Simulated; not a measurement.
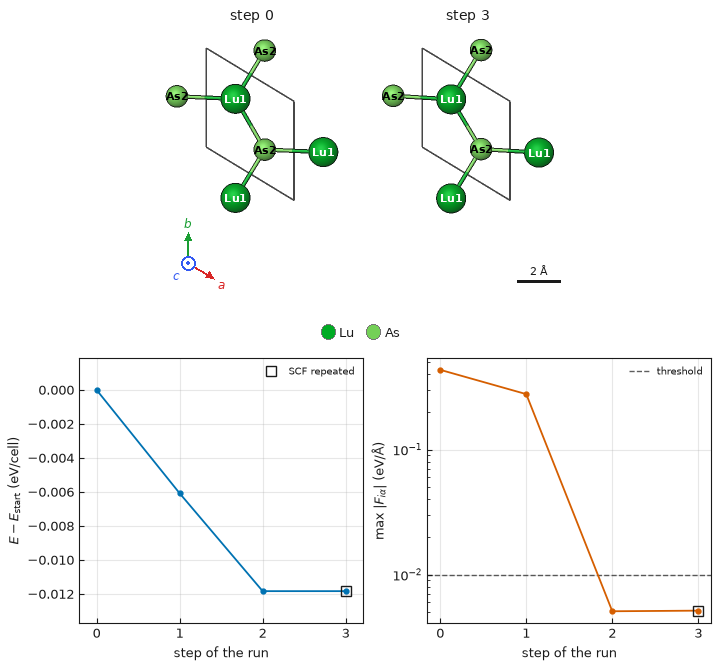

First and last geometry of a relaxation of a slab of composition LuAs, with the history of the run. The picture is a ball-and-stick view of the cell of the calculation, outlined in the plane, without the vacuum, seen along the c axis.

These are results of DFT PBE+D3(BJ), scalar-relativistic, plane waves, PAW; settings changed, not measurements.

Input
```yaml
crystal:
  lattice:
    - [4.8294313832, 0.0, 0.0]
    - [-2.4147156916, 3.9832478702, 0.0]
    - [0.0, 0.0, 28.0]
  atoms:
    - { symbol: Lu, position: [0.3333333333, 0.6666666667, 0.5000003481] }
    - { symbol: As, position: [0.6666666667, 0.3333333333, 0.4999996519] }
  periodic: [true, true, false]
basis:
  ecutwfc: 420
kpoints:
  mp_grid: { grid: [9, 9, 1] }
hamiltonian:
  xc: pbe
  dispersion: d3bj
scf:
  occupations: { method: methfessel_paxton, width: 0.001 }
output:
  forces: true
  eigenvalues: true
  stress: true
relax:
  adjacent_minimum: "off"
  f_tol: 0.01
  max_steps: 40
```

Run as
```bash
dft run input.yaml --threads 2 --pin off --max-ram 5632MiB --backend cpu --events-out ev --progress --plain --runs-dir out
```

Q: Did the run converge, and what did it change?

A: It converged. The largest moves relative to the layer's centre, 0.028 Å, are those of Lu1 and As2. Lu1 goes within the plane. Largest moves by element: Lu 0.028 Å, As 0.028 Å. The cell doesn't change. Among the contacts that change: Lu1–As2 2.655 → 2.712 Å, Lu1–As2 (another image) 2.756 → 2.729 Å. Bond angles that change, for instance: Lu1–As2–Lu1 122.4° → 124.5°, As2–Lu1–As2 122.4° → 124.5°. The energy falls by 11.8 meV per cell of the calculation in 2 accepted moves (3 points after the start). Largest force component: 0.43 eV/Å at the start, 0.0052 eV/Å at the end. 1 step only repeated the SCF at the same geometry. The run took 67 s on 2 threads of Arm Neoverse V1, with other jobs on the host, peak memory 0.81 GiB.

```tsv
step	E − E(0), meV/atom	largest force component, eV/Å	note
0	0.00	0.4347	
1	-3.04	0.2779	
2	-5.92	0.0051	
3	-5.92	0.0052	same geometry, SCF repeated
```
